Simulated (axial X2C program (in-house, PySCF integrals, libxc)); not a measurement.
**SgCl⁺: relativistic diatomic calculation**

SgCl⁺, single determinant with Ω = 3. Level asked for: PBE0, two-component X2C with atomic mean-field Coulomb and Gaunt terms, Sg dyall-cv3z, Cl dyall-av3z (cores contracted) (axial X2C program (in-house, PySCF integrals, libxc)).

The input:
```
{"zs": [106, 17], "q": 1, "bas": ["dyall-cv3z", "dyall-av3z"], "levels": ["PBE0", "HF", "r2SCAN0"], "cc": true, "r0": 2.42, "thr": -1.0, "nmax": 90, "npts": 10, "nst": 2, "ntry": 6}
```

The line is the task of a batch: nuclear charges, charge, bases, the levels to run, a first guess of the distance and further settings. This report covers PBE0 with spin-orbit coupling. The log is that of the reference distance 2.212 Å.

Launched within a batch (the task file carries these settings):
```bash
python <driver script> task.json out
```

Log:
```
two-component X2C + atomic mean field  PBE0
basis functions 284  fitting functions 1249  grid points 5082
iter        total energy     max residual
   1     -41127.748129243     5.90e+00
   2     -41127.991915406     2.07e-02
   3     -41127.991930514     6.53e-03
   4     -41127.992103404     2.85e-03
   5     -41127.992109014     1.67e-03
   6     -41127.992109881     6.39e-04
   7     -41127.992110337     1.30e-04
   8     -41127.992110352     6.67e-05
   9     -41127.992110359     2.86e-05
  10     -41127.992110361     1.70e-05
converged
one-electron -56267.79684330  Coulomb 15430.93166103  exact exchange -164.49423464  xc functional -506.67901771  nuclear repulsion 431.09282734  atomic mean-field constant -51.04650308
```

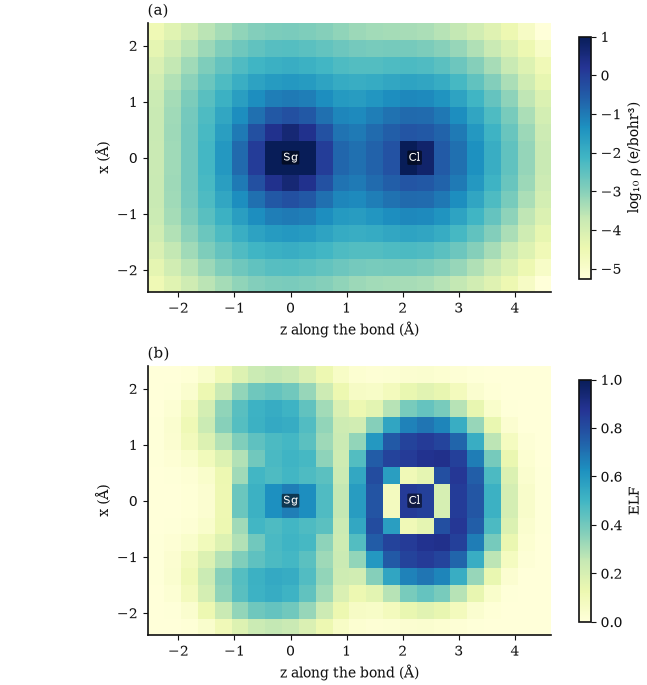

**Figure 1.** (a) electron density on a logarithmic scale; (b) electron localisation function, in a plane that holds the axis, at 2.21 Å, on points 0.3 Å apart (one half computed, the other mirrored); the structure near the nuclei is finer than these points.

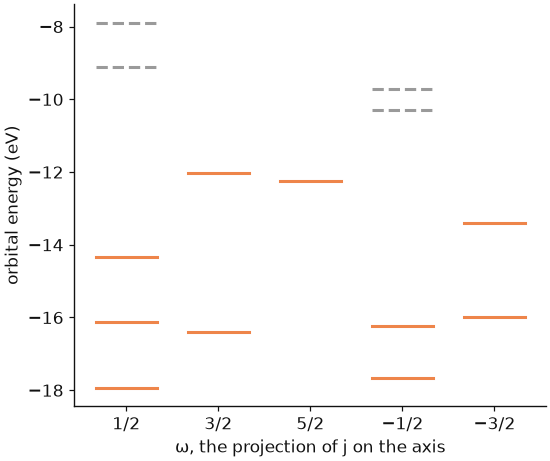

**Figure 2.** Orbital energies near the frontier at 2.21 Å, filled (solid) and empty (dashed). The highest filled spinor (3/2; 72 % Sg d, 16 % Cl p) lies at −12.03 eV, the lowest empty one (−1/2; 70 % Sg d, 13 % Cl p) at −10.30 eV.

What the run reported:

- outcome: not converged in a step after the SCF shown
- hardware: 1 thread of Arm Neoverse V2, 24 GiB of memory available, shared host
- wall time: 2.2 s
- peak memory: 0.83 GiB

What went wrong:

The SCF whose log is shown converged, but a later step did not. The run therefore gave no full result.
